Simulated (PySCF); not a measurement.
# Atomic calculation for B

- system: B, configuration 1s2 2s2 3d1, multiplicity 2.
- method: unrestricted HF, ANO-RCC-VTZP, spin-free X2C-1e, Gaussian nucleus (PySCF)

## Input file
```python
from pyscf import gto, scf, dft, mp, cc
import basis_set_exchange as bse
mol = gto.M(atom="B 0 0 0", charge=0, spin=1, symmetry="D2h",
            basis=gto.basis.parse(bse.get_basis("ANO-RCC-VTZP", elements=["B"], fmt="nwchem")),
            nucmod="G")
mf = scf.UHF(mol).sfx2c1e()
mf.irrep_nelec = {'Ag': (2, 2), 'B1g': (1, 0)}
mf.kernel()
```

The script is an equivalent of what the driver set up; the driver started from orbitals of its own, so the log can be shorter than this script's would be, and it computed the properties (radii, ⟨L²⟩, response) afterwards. It held the occupations shell by shell, which the script's counts by irreducible representation don't always enforce.

Hardware: 1 CPU thread, shared host.

## Log (extracts)
```
damping factor = 0
level_shift factor = 0
DIIS = <class 'pyscf.scf.diis.CDIIS'>
diis_start_cycle = 1
diis_space = 10
diis_damp = 0
SCF conv_tol = 1e-09
SCF conv_tol_grad = None
number electrons alpha = 3  beta = 2
cycle= 1 E= -23.9923446511255  delta_E= -0.000485  |g|= 0.00641  |ddm|= 0.0253
cycle= 2 E= -23.992390757461  delta_E= -4.61e-05  |g|= 0.00214  |ddm|= 0.00786
cycle= 3 E= -23.9923967043396  delta_E= -5.95e-06  |g|= 0.000194  |ddm|= 0.00386
cycle= 4 E= -23.9923967459775  delta_E= -4.16e-08  |g|= 1.41e-05  |ddm|= 0.000311
cycle= 5 E= -23.9923967462294  delta_E= -2.52e-10  |g|= 2.42e-06  |ddm|= 2.43e-05
converged SCF energy = -23.9923967462294  <S^2> = 0.75134012  2S+1 = 2.0013397
```

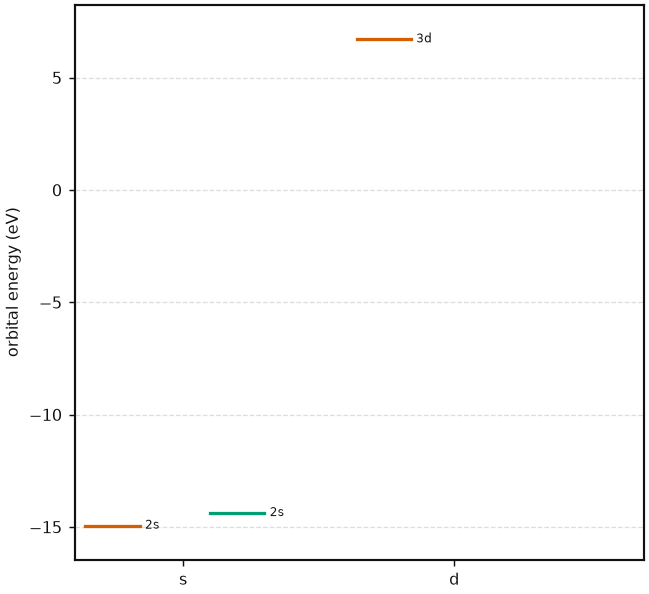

Figure 1. Orbital energies of the mean field, from the top down to −14.9 eV, by angular momentum, α spin at the left of each column and β at the right; ×n counts the orbitals under one label. Empty levels that the record names by l alone aren't drawn. The highest filled orbital is 3d α at 6.73 eV, the lowest empty one p α at 0.00546 eV. A filled level above zero isn't a property of the atom (see the remarks).

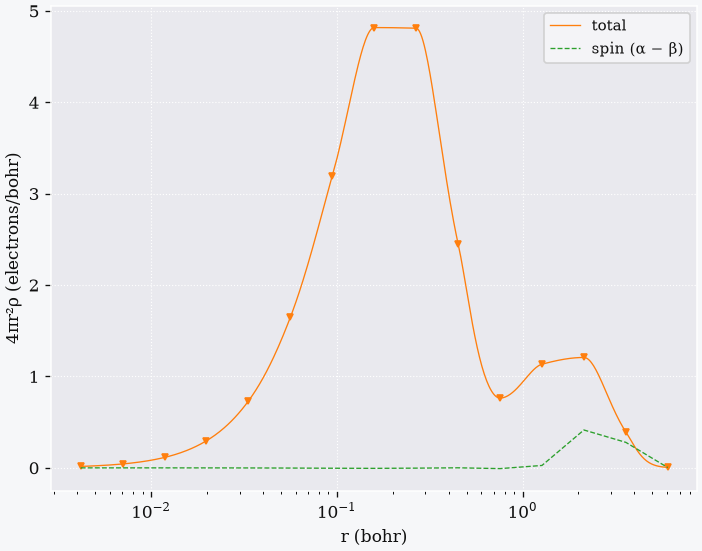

Figure 2. Spherically averaged radial density 4πr²ρ of the mean field and its spin part; markers are the stored points, which are sparse, and the line is a monotone interpolation between them. The largest stored value is 4.82 electrons/bohr at r = 0.16 bohr. Root-mean-square radii of the shells: 1s 0.378, 2s 2.05, 3d 3.02 bohr. That of 3d is set by the basis, since the level lies above zero.

## Summary

```
      quantity                                        value
       outcome  converged; a filled orbital lies above zero
  total energy                           −23.992397 hartree
          ⟨S²⟩                                        0.751
          ⟨L²⟩                                         6.00
SCF iterations                                            5
```

## Remarks

The highest filled orbital (3d, 6.73 eV) lies above zero. In Hartree–Fock a filled orbital of a neutral or positive species feels an attractive Coulomb tail and is bound, so this shows that the basis lacks functions of the right size for that shell. Its level and radius, and the total energy, are faults of the basis and not properties of the atom. The driver held the occupations shell by shell, and empty p levels lie below the filled 3d. This is not the ground configuration of the species.
